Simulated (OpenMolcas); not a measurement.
**SiS: excited-state calculation (part 2 of 4)**

Continued. System: SiS (silylene, thioxo-), SMILES [Si-]#[S+]. Method: NEVPT2/ANO-R1, sfX2C (OpenMolcas 26.06). 

Geometry of the input (Å):
```
Si 0.0000  0.0000  0.0000
S  0.0000  0.0000  1.9293
```

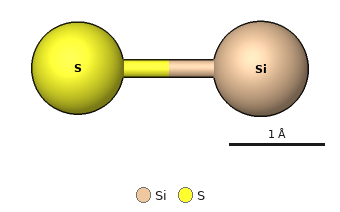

**Figure 1.** The structure as given in the input (ball-and-stick view, seen on its broad side).

## Output, continued
```
++    Natural Bond Order analysis
      ---------------------------
      Based on LoProp computed density
      -------------------------------------------------------------------------------------
      Atom A       Atom B       Bond Order
        SI1          S2             0.755
      -------------------------------------------------------------------------------------
      NBO located      1.510 electrons involved in    1 bonds.
      NBO located      1.008 non-bonded electrons on atom SI1
      NBO located      0.998 non-bonded electrons on atom SI1
      NBO located      1.000 non-bonded electrons on atom SI1
      NBO located      1.000 non-bonded electrons on atom SI1
      NBO located      1.000 non-bonded electrons on atom SI1
      NBO located      0.933 non-bonded electrons on atom S2
      NBO located      1.008 non-bonded electrons on atom S2
      NBO located      0.999 non-bonded electrons on atom S2
      NBO located      1.000 non-bonded electrons on atom S2
      NBO located      1.000 non-bonded electrons on atom S2
      NBO located      1.000 non-bonded electrons on atom S2
      The remaining    3.266 electrons are to be considered as diffuse
--

--

      Von Neumann Entropy (Root   2) =  1.00000

      Mulliken population analysis for root number:  2
      -----------------------------------------------

++    Molecular charges:
      ------------------

      Mulliken charges per centre and basis function type
      ---------------------------------------------------

                SI1     S2
      1s       2.0000  2.0000
      2s       1.9999  2.0003
      2px      2.0000  2.0000
      2pz      1.9998  2.0001
      2py      2.0000  2.0000
      3s       1.5608  1.8068
      3px      0.5643  1.5938
      3pz      0.5370  0.9881
      3py      0.9606  1.6738
      4s       0.0073  0.0180
      3d2+     0.0001  0.0000
      3d1+     0.0786  0.0245
      3d0      0.0422  0.0311
      3d1-     0.0753  0.0307
      3d2-     0.0004  0.0000
      4px     -0.0025  0.0079
      4pz      0.0093 -0.0012
      4py     -0.0043 -0.0029
      Total   13.8288 16.1712

      N-E      0.1712 -0.1712

      Total electronic charge=   30.000000

      Total            charge=   -0.000000
--

      Expectation values of various properties for root number:  2
      -----------------------------------------------------------

++    Molecular properties:
      ---------------------

      Charge (e):
                      =   -0.0000
      Dipole Moment (debye):
      Origin of the operator (angstrom)=    0.0000    0.0000    1.0289
                   X=  1.6068E-04               Y= -1.1580E-04               Z= -1.8440E+00           Total=  1.8440E+00
      Quadrupole Moment (debye*angstrom):
      Origin of the operator (angstrom)=    0.0000    0.0000    1.0289
                  XX= -2.6219E+01              XY= -1.6851E+00              XZ=  3.1234E-05              YY= -2.7998E+01
                  YZ= -1.5465E-05              ZZ= -2.2366E+01
      In traceless form (debye*angstrom)
                  XX= -1.0379E+00              XY= -2.5276E+00              XZ=  4.6851E-05              YY= -3.7051E+00
                  YZ= -2.3198E-05              ZZ=  4.7429E+00
--

      LoProp population analysis for root number:  2
      -----------------------------------------------

++    LoProp analysis:
      ----------------

++    Static properties:
      ------------------

      LoProp Charges per center

                   SI1      S2
      Nuclear     14.0000  16.0000
      Electronic -13.7994 -16.2006

      Total        0.2006  -0.2006
--

      Natural Bond Order analysis for root number:  2

++    Natural Bond Order analysis
      ---------------------------
      Based on LoProp computed density
      -------------------------------------------------------------------------------------
      Atom A       Atom B       Bond Order
      -------------------------------------------------------------------------------------
      NBO located      0.997 non-bonded electrons on atom SI1
      NBO located      1.000 non-bonded electrons on atom SI1
      NBO located      0.999 non-bonded electrons on atom SI1
      NBO located      1.000 non-bonded electrons on atom SI1
      NBO located      1.000 non-bonded electrons on atom SI1
      NBO located      0.971 non-bonded electrons on atom S2
      NBO located      0.997 non-bonded electrons on atom S2
      NBO located      0.999 non-bonded electrons on atom S2
      NBO located      1.000 non-bonded electrons on atom S2
      NBO located      1.000 non-bonded electrons on atom S2
      NBO located      1.000 non-bonded electrons on atom S2
      The remaining    4.605 electrons are to be considered as diffuse
--

--

      Von Neumann Entropy (Root   3) =  0.05455

      Mulliken population analysis for root number:  3
      -----------------------------------------------

++    Molecular charges:
      ------------------

      Mulliken charges per centre and basis function type
      ---------------------------------------------------

                SI1     S2
      1s       2.0000  2.0000
      2s       1.9999  2.0003
      2px      2.0000  2.0000
      2pz      1.9997  2.0001
      2py      2.0000  2.0000
      3s       1.3714  1.8011
      3px      0.7717  1.6473
      3pz      0.1350  0.6419
      3py      1.5309  1.8208
      4s       0.0029 -0.0123
      3d2+     0.0000  0.0000
      3d1+     0.0822  0.0295
      3d0      0.0368  0.0297
      3d1-     0.0854  0.0445
      3d2-     0.0000  0.0000
      4px     -0.0033  0.0026
      4pz      0.0049  0.0010
      4py     -0.0065 -0.0175
      Total   14.0110 15.9890

      N-E     -0.0110  0.0110

      Total electronic charge=   30.000000

      Total            charge=   -0.000000
--

      Expectation values of various properties for root number:  3
      -----------------------------------------------------------

++    Molecular properties:
      ---------------------

      Charge (e):
                      =   -0.0000
      Dipole Moment (debye):
      Origin of the operator (angstrom)=    0.0000    0.0000    1.0289
                   X=  3.3297E-04               Y= -1.9359E-04               Z= -1.4339E+00           Total=  1.4339E+00
      Quadrupole Moment (debye*angstrom):
      Origin of the operator (angstrom)=    0.0000    0.0000    1.0289
                  XX= -2.7183E+01              XY= -3.4342E+00              XZ= -5.5825E-05              YY= -3.0807E+01
                  YZ= -1.7186E-05              ZZ= -1.8520E+01
      In traceless form (debye*angstrom)
                  XX= -2.5198E+00              XY= -5.1513E+00              XZ= -8.3737E-05              YY= -7.9556E+00
                  YZ= -2.5778E-05              ZZ=  1.0475E+01
--

      LoProp population analysis for root number:  3
      -----------------------------------------------

++    LoProp analysis:
      ----------------

++    Static properties:
      ------------------

      LoProp Charges per center

                   SI1      S2
      Nuclear     14.0000  16.0000
      Electronic -13.9472 -16.0528

      Total        0.0528  -0.0528
--

      Natural Bond Order analysis for root number:  3

++    Natural Bond Order analysis
      ---------------------------
      Based on LoProp computed density
      -------------------------------------------------------------------------------------
      Atom A       Atom B       Bond Order
        SI1          S2             1.482
      -------------------------------------------------------------------------------------
      NBO located      2.965 electrons involved in    1 bonds.
      NBO located      0.993 non-bonded electrons on atom SI1
      NBO located      0.999 non-bonded electrons on atom SI1
      NBO located      1.000 non-bonded electrons on atom SI1
      NBO located      1.000 non-bonded electrons on atom SI1
      NBO located      1.000 non-bonded electrons on atom SI1
      NBO located      1.002 non-bonded electrons on atom S2
      NBO located      0.999 non-bonded electrons on atom S2
      NBO located      1.000 non-bonded electrons on atom S2
      NBO located      1.000 non-bonded electrons on atom S2
      NBO located      1.000 non-bonded electrons on atom S2
      The remaining    2.460 electrons are to be considered as diffuse
--

--

      Average orbitals are written to the RASORB file
      Natural orbitals for root   1 are written to the RASORB.1 file
      Natural orbitals for root   2 are written to the RASORB.2 file
      Natural orbitals for root   3 are written to the RASORB.3 file
      Spin density orbitals for root   1 are written to the SPDORB.1 file
      Spin density orbitals for root   2 are written to the SPDORB.2 file
      Spin density orbitals for root   3 are written to the SPDORB.3 file

--- Stop Module: rasscf /rc=_RC_ALL_IS_WELL_ ---
           step13.RasOrb step13.RasOrb.2 step13.rasscf.h5 step13.SpdOrb.2 step13.SpdOrb.3 step13.SpdOrb.1 xmldump
--- Module rasscf spent 2 seconds ---

--- Start Module: caspt2 ---

                                              &CASPT2

                       available to each process: 1.9 GB of memory, 1 thread

++    Wave function specifications:
      -----------------------------

      Number of closed shell electrons          14
      Number of electrons in active shells       2
      Max number of holes in RAS1 space          0
      Max number of electrons in RAS3 space      0
      Number of inactive orbitals                7
      Number of active orbitals                  2
      Number of secondary orbitals              20
      Spin quantum number                      0.0
      State symmetry                             1
      Number of CSFs                             3
      Number of CASSCF root(s) available         3
      NEVPT2 state passed to geometry opt.       3
      A file JOBMIX will be created
      This is a MULTI-STATE CASSCF reference
      Number of CI roots used                    3
      These are:                                 1   2   3
      Off-diagonal elements of Heff are computed
--

++    Orbital specifications:
      -----------------------

      Symmetry species                           1
                                                 a
      Frozen orbitals                            7
      Inactive orbitals                          7
      Active orbitals                            2
      Secondary orbitals                        20
      Deleted orbitals                           0
      Number of basis functions                 36
--

++    NEVPT2 specifications:
      ----------------------

      Type of calculation                        QD-NEVPT2
      Internal contraction for energies          partially and strongly contracted
                                                 (PC-NEVPT2 and SC-NEVPT2)
      Denominator threshold for SC-NEVPT2        1.00E-09
      Fock operator                              state-specific
      0th-order Hamiltonian                      DYALL
      IPEA shift                                 0.00
      Real shift                                 0.00
      Imaginary shift                            0.00
      The input orbitals will be transformed to quasi-canonical
--

--------------------------------------------------------------------------------
 Estimated memory requirements:
  POLY3 :                   250070
  RHS:                      265124
  SIGMA :                   261760
  PRPCTL:                        0
 Available workspace:    232490729

++ NEVPT2 computation for group   1

********************************************************************************
 Multi-State initialization phase begins for group   1
--------------------------------------------------------------------------------
********************************************************************************
 Compute H0 matrices for state    1
--------------------------------------------------------------------------------
--------------------------------------------------------------------------------
 H0 matrices have been computed.

********************************************************************************
  NEVPT2 EQUATION SOLUTION
--------------------------------------------------------------------------------

  Total nr of NEVPT2 parameters:
   Before reduction:       19691
   After  reduction:       18282

 Variance of |WF0>:       0.6139954768
-----------------------------------------------------------------------------------------------------------------------------

  FINAL PC-NEVPT2 RESULT:

      Reference energy:        -688.1855693399
      E2 (Non-variational):      -0.2311632038
      E2 (Variational):          -0.2311632038
      Total energy:            -688.4167325436
      Residual norm:              0.0000000000
      Reference weight:           0.88284

      Contributions to the PC-NEVPT2 correlation energy
      Active & Virtual Only:         -0.0105254913
      One Inactive Excited:          -0.0689514234
      Two Inactive Excited:          -0.1516862891

  FINAL SC-NEVPT2 RESULT:

      Reference energy:        -688.1855693399
      E2 (Non-variational):      -0.2311426090
      E2 (Variational):          -0.2311426090
      Total energy:            -688.4167119489
      Residual norm:              0.0000000000
      Reference weight:           0.88290

      Contributions to the SC-NEVPT2 correlation energy
      Active & Virtual only:         -0.0105254915
      One Inactive Excited:          -0.0689308281
      Two Inactive Excited:          -0.1516862894

++ Denominators, etc.
```

Timing: the OpenMolcas run behind this (2 atoms in its input) needed 10 s (wall time) on one thread of Intel Xeon at 2.5 GHz (Skylake/Cascade Lake). Launch command: `pymolcas step13.inp > step13.log`. The host was shared with other jobs, which can slow a run.
